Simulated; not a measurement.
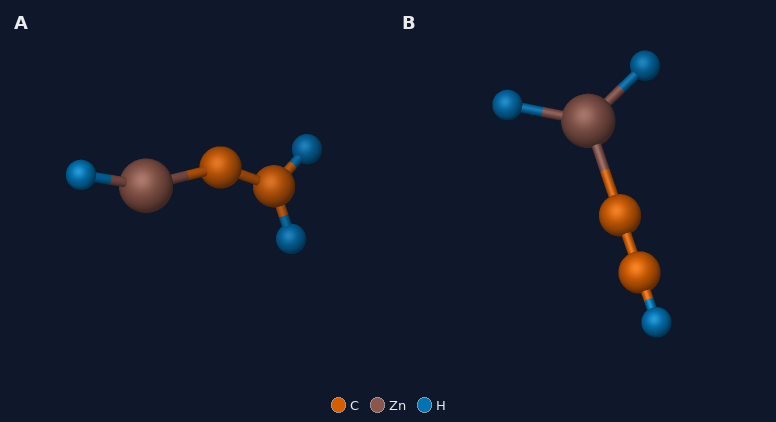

2 stationary structures of one formula. The species has charge −1 and is a spin singlet. Geometries: PBE0-D4/def2-TZVPD. Electronic energies: RHF-CCSD(T) (frozen core) with 3s3p of Cu, Zn/def2-TZVPPD, without zero-point energy. No frequency run is at hand to confirm each as a minimum.

> Rank them by energy, lowest first.

B is lowest; A lies 22.8 kcal/mol above it.

Timing: of two timed runs behind this (inputs of 6 atoms), the shorter took 97 s of wall time and the longer 1.8 min, on 2 threads of Arm Neoverse N1. The hosts were shared with other jobs. The program was a development build.
